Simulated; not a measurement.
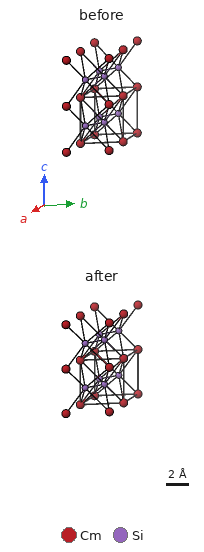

The structure of solid CmSi2 (built on the AlB2 type) (coarse preliminary run) before (top) and after (bottom) a relaxation, at one scale.

Style: ball-and-stick. Shown: the cell of the calculation, repeated 2 × 1 × 2 with one cell outlined, slightly off an axis.

All numbers below come from DFT PBE, scalar-relativistic, plane waves, PAW.

The input:
```yaml
crystal:
  lattice:
    - [4.1390825525, 0.0, 0.0]
    - [-2.0695412763, 3.5845506388, 0.0]
    - [0.0, 0.0, 4.4816415645]
  atoms:
    - { symbol: Cm, position: [0.0, 0.0, 0.0], spin: 7.33 }
    - { symbol: Si, position: [0.3333333333, 0.6666666667, 0.5] }
    - { symbol: Si, position: [0.6666666667, 0.3333333333, 0.5] }
basis:
  ecutwfc: 420
  ecutrho_ratio: 4
kpoints:
  mp_grid: { grid: [6, 6, 4] }
hamiltonian:
  xc: pbe
scf:
  occupations: { method: gaussian, width: 0.05 }
  lower_state_search: "off"
output:
  forces: true
  stress: true
  eigenvalues: true
  populations: true
magnetization:
  spin_polarized: true
relax:
  f_tol: 0.04
  max_steps: 40
  cell: { stress_tol: 0.4, fix: [volume] }
checkpoint:
  read: start.run
  write: ck
  compress: false
  write_wavefunctions: false
  write_every: 100000
```

Question: What changed between the two?

Answer: The energy falls by 11.9 meV per atom in 2 accepted moves (3 points after the start). All forces vanish by symmetry, so only the cell relaxes. The pressure goes from −7.67 to −8.31 GPa. The SCF was repeated once at an unchanged geometry on a basis and grid sized afresh for the cell, which shifted the energy by less than 0.05 meV per atom at most. The atoms keep their places relative to the cell (all moves are under 0.005 Å). The drawn cell changes at constant volume: a = b 4.139 → 4.211 Å (+1.7 %), c 4.482 → 4.331 Å (−3.4 %). Near-neighbour distances that change, for instance: Si2–Si3 2.390 → 2.431 Å, Cm1–Si2 3.276 → 3.256 Å. The space group stays P6/mmm (No. 191). The run may lie on a higher electronic state than the lowest, so the end point isn't shown to be the ground-state structure. The run took about 7 core-seconds on a shared host.

Hardware used: 2 threads of Intel Xeon Platinum 8559C (Emerald Rapids). The machine was shared with other jobs. The program was a development build.
